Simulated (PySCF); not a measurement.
NMR shielding calculation of BSi3H9SO6

- system: BSi3H9SO6, SMILES OB(O)O[SiH]1O[SiH2]O[SiH2]O1.S
- method: GIAO PBE0/pcSseg-1 NMR shielding, non-relativistic, gas phase (PySCF 2.14.0)

The geometry comes from this level: GFN2-xTB. Figures and captions count atoms from 1; the log counts them from 0 in places.

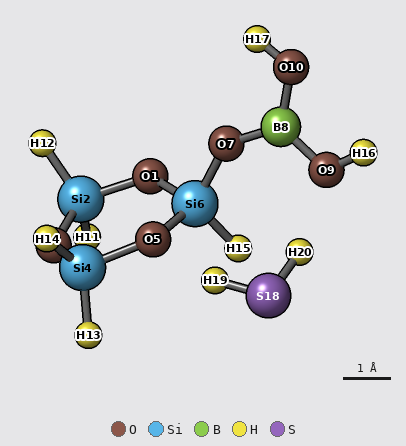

Figure 1. The structure as given in the input (ball-and-stick view, seen at a tilt; atoms are numbered from 1 in the order of the input). Bond lengths as drawn: B–O 1.35 to 1.36 Å, H–O 0.96 Å, H–S 1.32 to 1.33 Å, H–Si 1.45 Å and O–Si 1.60 to 1.63 Å.

Key numbers

| quantity | value |
| --- | --- |
| outcome | converged |
| total energy | −1747.638424 hartree |
| HOMO | −6.84 eV |
| LUMO | 0.51 eV |
| dipole moment | 3.09 D |
| isotropic shielding, O | 218.8 to 250.3 ppm |
| isotropic shielding, Si | 385.5 to 423.2 ppm |
| isotropic shielding, B | 84.6 ppm |
| isotropic shielding, H | 26.5 to 29.4 ppm |
| isotropic shielding, S | 747.1 ppm |
| hardware | 1 CPU thread, shared host |
| wall time | 5.5 min |
| peak memory | 1.3 GiB |

Input file
```
{"job": {"kind": "nmr", "xc": "PBE0", "basis": "pcSseg-1"}, "charge": 0, "multiplicity": 1, "parts": [{"atoms": "0-16", "charge": 0, "multiplicity": 1}, {"atoms": "17-19", "charge": 0, "multiplicity": 1}]}
O     -0.688568     0.979187     0.538492
Si    -2.240767     0.577746     0.270428
O     -2.300178    -0.498215    -0.947538
Si    -1.127341    -1.202362    -1.819528
O      0.306763    -0.568852    -1.367144
Si     0.600699     0.694034    -0.390530
O      1.772038     0.289948     0.627274
B      3.104920     0.423104     0.752116
O      3.833335     0.985880    -0.248900
O      3.743767     0.002603     1.869609
H     -2.927026     1.766985    -0.205537
H     -2.691173    -0.090814     1.478952
H     -1.344284    -0.815099    -3.203291
H     -1.065582    -2.608092    -1.457354
H      0.867763     1.854686    -1.219429
H      4.769126     1.048927    -0.045493
H      3.176976    -0.386943     2.534471
S      3.150971    -0.537046    -3.194208
H      1.963184    -0.774795    -2.659073
H      3.528956     0.203369    -2.160389
```

The first line tells a small driver script what to run in PySCF; the rest is the geometry in Å.

Launch command:
```bash
OMP_NUM_THREADS=1 python <driver script> task.json out
```

The program's output
```
coarse grid: 19680 points
cycle   1  E = -1747.1086941248  dE =  1.991e+00  |g| = 1.547e+00  |ddm| = 4.269e+00
cycle   2  E = -1746.7014003414  dE =  4.073e-01  |g| = 2.159e+00  |ddm| = 2.434e+00
cycle   3  E = -1747.5119497405  dE = -8.105e-01  |g| = 1.249e-01  |ddm| = 1.617e+00
cycle   4  E = -1747.5144256577  dE = -2.476e-03  |g| = 6.510e-02  |ddm| = 1.602e-01
cycle   5  E = -1747.5151142924  dE = -6.886e-04  |g| = 1.370e-02  |ddm| = 4.471e-02
cycle   6  E = -1747.5151477669  dE = -3.347e-05  |g| = 3.165e-03  |ddm| = 1.326e-02
cycle   7  E = -1747.5151492039  dE = -1.437e-06  |g| = 1.343e-03  |ddm| = 3.233e-03
final grid: 174328 points
cycle   8  E = -1747.6383951424  dE = -3.699e-05  |g| = 1.329e-02  |ddm| = 2.472e-02
cycle   9  E = -1747.6383684922  dE =  2.665e-05  |g| = 1.833e-02  |ddm| = 1.908e-02
cycle  10  E = -1747.6384234461  dE = -5.495e-05  |g| = 9.343e-04  |ddm| = 1.143e-02
cycle  11  E = -1747.6384236055  dE = -1.594e-07  |g| = 2.246e-04  |ddm| = 9.495e-04
cycle  12  E = -1747.6384236124  dE = -6.874e-09  |g| = 9.753e-05  |ddm| = 1.714e-04
cycle  13  E = -1747.6384236140  dE = -1.606e-09  |g| = 1.940e-05  |ddm| = 7.956e-05
cycle  14  E = -1747.6384236141  dE = -5.821e-11  |g| = 8.702e-06  |ddm| = 1.777e-05
converged SCF energy = -1747.6384236141

GIAO shielding tensors (ppm)
atom      isotropic    diamagn.    paramagn.     s11        s22        s33       span
  0 O      234.587     403.707    -169.120    194.098    226.551    283.111     89.013
  1 Si     385.514     882.100    -496.586    376.435    378.846    401.261     24.826
  2 O      250.299     404.247    -153.948    196.357    223.403    331.139    134.782
  3 Si     385.495     882.185    -496.690    373.200    380.985    402.299     29.099
  4 O      222.233     406.361    -184.128    178.509    213.332    274.858     96.348
  5 Si     423.205     885.970    -462.765    408.816    424.881    435.917     27.101
  6 O      218.846     401.022    -182.176    159.835    243.684    253.020     93.185
  7 B       84.616     195.854    -111.238     77.669     87.097     89.081     11.412
  8 O      243.226     386.976    -143.750    176.694    270.796    282.187    105.493
  9 O      244.756     385.545    -140.790    172.190    263.875    298.202    126.011
 10 H       26.514      29.419      -2.905     23.024     23.847     32.672      9.647
 11 H       26.558      30.607      -4.049     22.891     23.986     32.799      9.908
 12 H       26.480      29.141      -2.661     22.439     24.875     32.125      9.685
 13 H       26.528      30.483      -3.955     22.724     24.456     32.404      9.680
 14 H       26.822      32.366      -5.545     23.363     25.450     31.652      8.289
 15 H       27.990      27.432       0.557     21.011     24.014     38.944     17.933
 16 H       28.111      34.325      -6.214     20.969     24.605     38.759     17.790
 17 S      747.116    1057.375    -310.260    652.677    668.653    920.017    267.341
 18 H       29.400      32.949      -3.549     18.048     24.668     45.485     27.437
 19 H       28.928      31.112      -2.184     18.072     24.289     44.424     26.351

== part 1 alone, relaxed ==
coarse grid: 16816 points
cycle   1  E = -1347.8841249264  dE =  2.026e+00  |g| = 1.552e+00  |ddm| = 4.025e+00
cycle   2  E = -1347.4676226406  dE =  4.165e-01  |g| = 2.172e+00  |ddm| = 2.447e+00
cycle   3  E = -1348.2884374724  dE = -8.208e-01  |g| = 1.161e-01  |ddm| = 1.626e+00
cycle   4  E = -1348.2902151559  dE = -1.778e-03  |g| = 6.754e-02  |ddm| = 1.360e-01
cycle   5  E = -1348.2909580577  dE = -7.429e-04  |g| = 1.035e-02  |ddm| = 4.214e-02
cycle   6  E = -1348.2909750693  dE = -1.701e-05  |g| = 2.599e-03  |ddm| = 8.972e-03
cycle   7  E = -1348.2909760175  dE = -9.482e-07  |g| = 1.306e-03  |ddm| = 2.473e-03
final grid: 151840 points
cycle   8  E = -1348.4065107468  dE = -2.865e-05  |g| = 1.332e-02  |ddm| = 1.893e-02
cycle   9  E = -1348.4064819539  dE =  2.879e-05  |g| = 1.867e-02  |ddm| = 1.892e-02
cycle  10  E = -1348.4065390601  dE = -5.711e-05  |g| = 6.695e-04  |ddm| = 1.154e-02
cycle  11  E = -1348.4065391280  dE = -6.790e-08  |g| = 2.715e-04  |ddm| = 5.551e-04
cycle  12  E = -1348.4065391396  dE = -1.161e-08  |g| = 5.643e-05  |ddm| = 1.692e-04
cycle  13  E = -1348.4065391401  dE = -4.879e-10  |g| = 2.389e-05  |ddm| = 5.123e-05
converged SCF energy = -1348.4065391401

GIAO shielding tensors (ppm)
atom      isotropic    diamagn.    paramagn.     s11        s22        s33       span
  0 O      230.390     403.795    -173.405    188.463    222.945    279.762     91.299
  1 Si     386.351     881.694    -495.343    377.584    380.868    400.603     23.019
  2 O      248.770     404.341    -155.571    194.153    221.142    331.013    136.860
  3 Si     386.283     881.600    -495.317    378.300    380.571    399.977     21.677
  4 O      231.726     403.449    -171.723    189.657    223.701    281.820     92.163
  5 Si     422.039     884.876    -462.837    407.489    420.890    437.738     30.249
  6 O      220.440     400.064    -179.624    159.797    249.901    251.622     91.825
  7 B       84.241     195.282    -111.041     78.078     87.246     87.399      9.321
  8 O      252.462     386.502    -134.040    182.335    279.125    295.927    113.592
  9 O      247.704     385.708    -138.004    179.932    262.045    301.135    121.203
 10 H       26.536      29.144      -2.608     22.982     24.013     32.613      9.631
 11 H       26.553      29.960      -3.407     22.975     24.103     32.582      9.607
 12 H       26.529      29.014      -2.485     23.001     23.985     32.601      9.600
 13 H       26.558      29.776      -3.218     22.966     24.084     32.625      9.659
 14 H       26.786      32.150      -5.365     22.793     25.187     32.377      9.583
 15 H       28.182      27.804       0.378     21.247     23.785     39.515     18.269
 16 H       28.343      33.702      -5.359     21.238     25.072     38.719     17.481

== part 2 alone, relaxed ==
coarse grid: 2864 points
cycle   1  E = -399.2102469458  dE = -6.644e-02  |g| = 1.648e-01  |ddm| = 1.346e+00
cycle   2  E = -399.2139243857  dE = -3.677e-03  |g| = 1.499e-01  |ddm| = 4.194e-01
cycle   3  E = -399.2202326073  dE = -6.308e-03  |g| = 1.087e-02  |ddm| = 1.885e-01
cycle   4  E = -399.2202438752  dE = -1.127e-05  |g| = 1.084e-03  |ddm| = 5.963e-03
cycle   5  E = -399.2202440989  dE = -2.237e-07  |g| = 3.684e-04  |ddm| = 1.254e-03
final grid: 22496 points
cycle   6  E = -399.2279843574  dE = -4.952e-06  |g| = 2.489e-03  |ddm| = 1.004e-02
cycle   7  E = -399.2279846940  dE = -3.366e-07  |g| = 2.112e-03  |ddm| = 5.133e-03
cycle   8  E = -399.2279856276  dE = -9.336e-07  |g| = 3.544e-05  |ddm| = 2.412e-03
cycle   9  E = -399.2279856279  dE = -3.429e-10  |g| = 1.478e-05  |ddm| = 5.288e-05
converged SCF energy = -399.2279856279

GIAO shielding tensors (ppm)
atom      isotropic    diamagn.    paramagn.     s11        s22        s33       span
  0 S      732.383    1055.778    -323.395    604.641    674.908    917.599    312.958
  1 H       30.939      30.040       0.899     24.133     26.652     42.033     17.901
  2 H       30.933      30.030       0.902     24.127     26.648     42.023     17.896
```

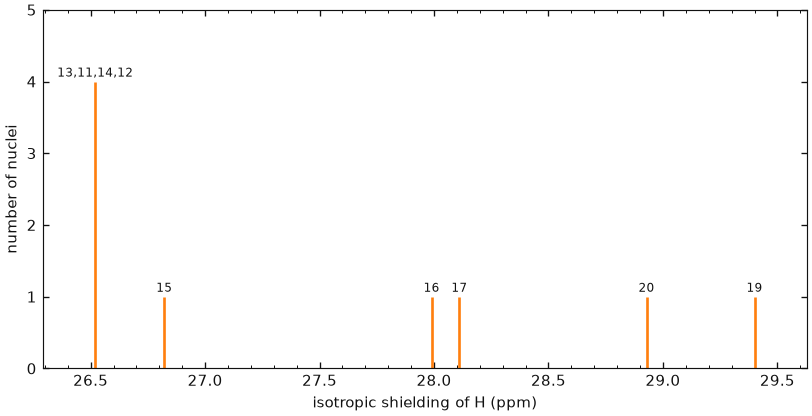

Figure 2. Isotropic shieldings of the hydrogen nuclei in this fixed geometry, labelled by atom number; shielding grows to the right, so chemical shift grows to the left. The least shielded is H13 (26.5 ppm), the most shielded H19 (29.4 ppm).

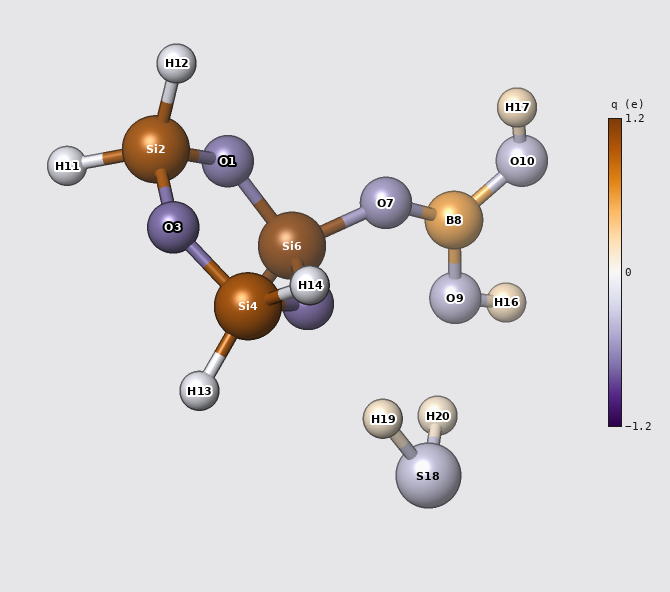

Figure 3. Mulliken charges, as the colour of each atom (ball-and-stick view, seen at a tilt; atoms are numbered from 1 in the order of the input). By element: O −0.77 to −0.41, Si +1.02 to +1.16, B +0.63, H −0.14 to +0.26 and S −0.36 e.

Hardware: one thread of Intel Xeon at 2.5 GHz. The machine was shared with other jobs.
